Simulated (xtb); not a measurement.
**Run report: C2H7AlO, frequency calculation (part 1 of 2)**

The run: frequency calculation of C2H7AlO, SMILES C[CH2][AlH][OH]. Method and program: GFN2-xTB (xtb 6.7.1 later snapshot).

The geometry was optimised with GFN2-xTB.

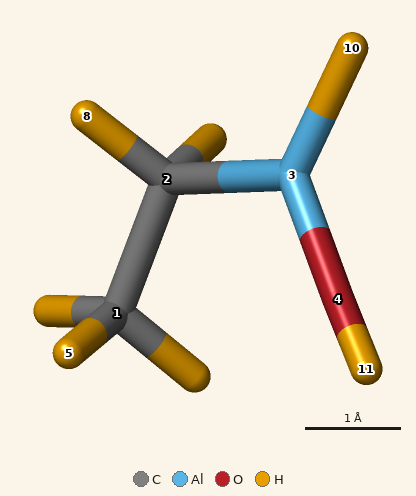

**Figure 1.** The input geometry (stick view, seen at a tilt; atoms are numbered from 1 in the order of the input). Sticks mark near contacts. Bond lengths as drawn: Al–C 2.02 Å, Al–H 1.53 Å, Al–O 1.64 Å, C–C 1.54 Å, C–H 1.09 to 1.10 Å and H–O 0.95 Å.

Input file (mol.xyz)
```
11
C2H7AlO
C     -1.14452     0.91369     0.20277
C      0.15830     0.43986     0.86432
Al     1.16496    -0.93462    -0.21256
O      0.67577    -1.53185    -1.66044
H     -1.82286     0.07582     0.04547
H     -1.65607     1.65455     0.81873
H     -0.94152     1.36173    -0.76934
H     -0.07376     0.04540     1.86222
H      0.79610     1.31229     1.05740
H      2.48997    -1.49933     0.30898
H      0.41883    -1.89445    -2.49704
```

Command:
```bash
xtb --ptb --hess --raman --parallel 1 -- mol.xyz > xtb.out 2> xtb.err
```

Output
```
* xtb version 6.7.1
   ID    Z sym.   atoms
    1    6 C      1, 2
    2   13 Al     3
    3    8 O      4
    4    1 H      5-11

           -------------------------------------------------
          |                Calculation Setup                |
           -------------------------------------------------

          program call               : xtb --ptb --hess --raman --parallel 1 -- mol.xyz
          coordinate file            : mol.xyz
          omp threads                :                     1

           -------------------------------------------------
          |                 G F N 2 - x T B                 |
           -------------------------------------------------

      * Hamiltonian:
        H0-scaling (s, p, d)           1.850000    2.230000    2.230000
        zeta-weighting                 0.500000
      * Dispersion:
        s8                             2.700000
        a1                             0.520000
        a2                             5.000000
        s9                             5.000000
      * Repulsion:
        kExp                           1.500000    1.000000
        rExp                           1.000000
      * Coulomb:
        alpha                          2.000000
        third order                    shell-resolved
        anisotropic                    true
        a3                             3.000000
        a5                             4.000000
        cn-shift                       1.200000
        cn-exp                         4.000000
        max-rad                        5.000000

          ...................................................
          :                      SETUP                      :
          :.................................................:
          :  # basis functions                  29          :
          :  # atomic orbitals                  28          :
          :  # shells                           16          :
          :  # electrons                        24          :
          :  max. iterations                   250          :
          :  Hamiltonian                  GFN2-xTB          :
          :  restarted?                      false          :
          :  GBSA solvation                  false          :
          :  PC potential                    false          :
          :  electronic temp.          300.0000000     K    :
          :  accuracy                    1.0000000          :
          :  -> integral cutoff          0.2500000E+02      :
          :  -> integral neglect         0.1000000E-07      :
          :  -> SCF convergence          0.1000000E-05 Eh   :
          :  -> wf. convergence          0.1000000E-03 e    :
          :  Broyden damping             0.4000000          :
          :  net charge                          0          :
          :  unpaired electrons                  0          :
          ...................................................

 iter      E             dE          RMSdq      gap      omega  full diag
   1    -13.1332292 -0.131332E+02  0.129E+01    4.37       0.0  T
   2    -13.1753448 -0.421156E-01  0.706E+00    4.40       1.0  T
   3    -13.1756421 -0.297236E-03  0.214E+00    3.90       1.0  T
   4    -13.1837227 -0.808064E-02  0.107E+00    4.29       1.0  T
   5    -13.1851547 -0.143201E-02  0.598E-01    4.27       1.0  T
   6    -13.1854024 -0.247707E-03  0.219E-01    4.27       1.0  T
   7    -13.1854355 -0.330724E-04  0.760E-02    4.26       1.0  T
   8    -13.1854356 -0.838050E-07  0.350E-02    4.27       1.0  T
   9    -13.1854383 -0.275699E-05  0.811E-03    4.27       3.7  T
  10    -13.1854384 -0.274818E-07  0.385E-03    4.27       7.8  T
  11    -13.1854384 -0.138429E-07  0.101E-03    4.27      29.9  T
  12    -13.1854384 -0.162395E-08  0.276E-04    4.27     109.4  T
  13    -13.1854384 -0.868425E-10  0.822E-05    4.27     367.0  T

   *** convergence criteria satisfied after 13 iterations ***

         #    Occupation            Energy/Eh            Energy/eV
      -------------------------------------------------------------
         1        2.0000           -0.6723899             -18.2967
       ...           ...                  ...                  ...
         6        2.0000           -0.4786072             -13.0236
         7        2.0000           -0.4694607             -12.7747
         8        2.0000           -0.4678082             -12.7297
         9        2.0000           -0.4478391             -12.1863
        10        2.0000           -0.4328018             -11.7771
        11        2.0000           -0.4236060             -11.5269
        12        2.0000           -0.3640720              -9.9069 (HOMO)
        13                         -0.2072973              -5.6408 (LUMO)
        14                         -0.1510165              -4.1094
        15                         -0.1051513              -2.8613
        16                         -0.0761205              -2.0713
        17                         -0.0156429              -0.4257
       ...                                ...                  ...
        28                          1.1874712              32.3127
      -------------------------------------------------------------
                  HL-Gap            0.1567747 Eh            4.2661 eV
             Fermi-level           -0.2856846 Eh           -7.7739 eV

 SCC (total)                   0 d,  0 h,  0 min,  0.004 sec
 SCC setup                      ...        0 min,  0.000 sec (  1.428%)
 Dispersion                     ...        0 min,  0.000 sec (  1.043%)
 classical contributions        ...        0 min,  0.000 sec (  0.178%)
 integral evaluation            ...        0 min,  0.000 sec ( 12.384%)
 iterations                     ...        0 min,  0.002 sec ( 59.508%)
 molecular gradient             ...        0 min,  0.001 sec ( 24.030%)
 printout                       ...        0 min,  0.000 sec (  1.179%)

         :::::::::::::::::::::::::::::::::::::::::::::::::::::
         ::                     SUMMARY                     ::
         :::::::::::::::::::::::::::::::::::::::::::::::::::::
         :: total energy             -13.037651075916 Eh    ::
         :: gradient norm              0.000039124468 Eh/a0 ::
         :: HOMO-LUMO gap              4.266057089421 eV    ::
         ::.................................................::
         :: SCC energy               -13.185432202408 Eh    ::
         :: -> isotropic ES            0.051360702385 Eh    ::
         :: -> anisotropic ES          0.006890032717 Eh    ::
         :: -> anisotropic XC         -0.001564998584 Eh    ::
         :: -> dispersion             -0.004610412173 Eh    ::
         :: repulsion energy           0.147781126492 Eh    ::
         :: add. restraining           0.000000000000 Eh    ::
         :: total charge              -0.000000000000 e     ::
         :::::::::::::::::::::::::::::::::::::::::::::::::::::

           -------------------------------------------------
          |                Numerical Hessian                |
           -------------------------------------------------
step length          :   0.00500
SCC accuracy         :   0.30000
Hessian scale factor :   1.00000
frozen atoms in %    :   0.00000    0
RMS gradient         :   0.00004
estimated CPU  time      0.00 min
Hessian matrix computed using GFN2-xTB.

           -------------------------------------------------
          |                      P T B                      |
           -------------------------------------------------

                              @@@ @

Calculating vibrational intensities using PTB ...
estimated CPU  time      0.03 min
... done.

writing file <hessian>, containing the non-mass-weighted Hessian matrix in atomic units (Eₕ/Bohr²).

 projected vibrational frequencies (cm⁻¹)
eigval :       -0.00    -0.00    -0.00     0.00     0.00     0.00
eigval :      -46.63    93.41   172.98   262.30   368.76   434.37
eigval :      491.10   525.77   602.92   639.17   902.37   908.78
eigval :      975.02  1037.73  1217.00  1224.23  1406.65  1473.73
eigval :     1499.73  1502.08  1839.98  2878.92  2905.62  2984.28
eigval :     3002.11  3010.90  3758.04
           -------------------------------------------------
          |                Property Printout                |
           -------------------------------------------------

    * Orbital Energies and Occupations

         #    Occupation            Energy/Eh            Energy/eV
      -------------------------------------------------------------
         1        2.0000           -0.6723900             -18.2967
         2        2.0000           -0.5935098             -16.1502
         3        2.0000           -0.5720451             -15.5661
         4        2.0000           -0.5457293             -14.8501
         5        2.0000           -0.4841957             -13.1756
         6        2.0000           -0.4786074             -13.0236
         7        2.0000           -0.4694605             -12.7747
         8        2.0000           -0.4678079             -12.7297
         9        2.0000           -0.4478391             -12.1863
        10        2.0000           -0.4328021             -11.7771
        11        2.0000           -0.4236061             -11.5269
        12        2.0000           -0.3640720              -9.9069 (HOMO)
        13                         -0.2072980              -5.6409 (LUMO)
        14                         -0.1510168              -4.1094
        15                         -0.1051515              -2.8613
        16                         -0.0761211              -2.0714
        17                         -0.0156433              -0.4257
        18                          0.0465520               1.2667
        19                          0.1263197               3.4373
        20                          0.1693927               4.6094
        21                          0.1789188               4.8686
        22                          0.1854124               5.0453
        23                          0.2045476               5.5660
       ...                                ...                  ...
        28                          1.1874711              32.3127
      -------------------------------------------------------------
                  HL-Gap            0.1567740 Eh            4.2660 eV
             Fermi-level           -0.2856850 Eh           -7.7739 eV

     #   Z          covCN         q      C6AA      α(0)
     1   6          3.766    -0.093    22.325     6.734
     2   6          3.654    -0.155    23.845     7.011
     3  13          2.471     0.355    96.810    20.291
     4   8          1.542    -0.455    22.027     6.331
     5   1          0.925     0.040     2.452     2.449
     6   1          0.924     0.029     2.600     2.522
     7   1          0.925     0.039     2.456     2.451
     8   1          0.924     0.037     2.493     2.469
     9   1          0.924     0.037     2.493     2.469
    10   1          0.884    -0.143     7.357     4.246
    11   1          0.807     0.309     0.694     1.308

 Mol. C6AA /au·bohr⁶  :       1230.379721
 Mol. C8AA /au·bohr⁸  :      42107.174705
 Mol. α(0) /au        :         58.280648

Wiberg/Mayer (AO) data.
largest (>0.10) Wiberg bond orders for each atom

 ---------------------------------------------------------------------------
     #   Z sym  total        # sym  WBO       # sym  WBO       # sym  WBO
```

Time and hardware: the xtb run behind this (11 atoms in its input) needed 1.9 s on one thread of Arm Neoverse V2. The host was shared, so the time is rough.
